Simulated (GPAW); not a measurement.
# Band structures of GeI₂ and SnI₂

GeI₂ and SnI₂ in single layers of one structure, both calculated in GPAW with the LDA functional. They differ in one element alone, Ge and Sn, which stand in one column of the periodic table. Each panel has its zero at its own valence-band top.

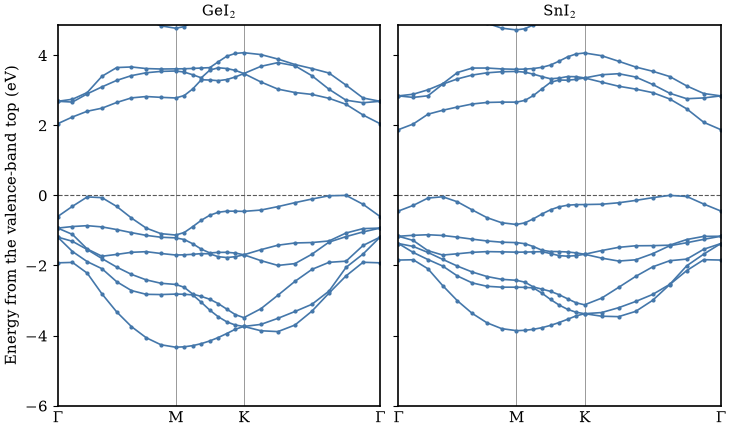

| compound | a (Å) | gap on the path (eV) | kind | valence top | conduction bottom |
| --- | --- | --- | --- | --- | --- |
| GeI₂ | 4.12 | 2.05 | indirect | between Γ and K (about 25 % of the way from Γ) | Γ |
| SnI₂ | 4.39 | 1.88 | indirect | between Γ and K (about 37 % of the way from Γ) | Γ |

From GeI₂ to SnI₂ the gap falls, from 2.05 to 1.88 eV. Both gaps are indirect on this path. Spin–orbit coupling is left out, which matters most for the heaviest of them.

Wall times in the study that this comes from, which may hold more runs than are used here (GPAW, LDA, 3 atoms, cutoff 450 eV), on shared hosts:

| run | formula | k-mesh | hardware | wall time |
| --- | --- | --- | --- | --- |
| SCF | GeI2 | 9×9×1 | 4 MPI ranks of Arm Neoverse V1 | 7.1 s |
| bands | GeI2 | – | 4 MPI ranks of Arm Neoverse V1 | 12 s |
| SCF | SnI2 | 9×9×1 | 16 MPI ranks of Arm Neoverse V2 | 5.5 s |
| bands | SnI2 | – | 16 MPI ranks of Arm Neoverse V2 | 8.1 s |

Each time is that of one step. Some steps read the files of earlier runs, which need not all be listed here.
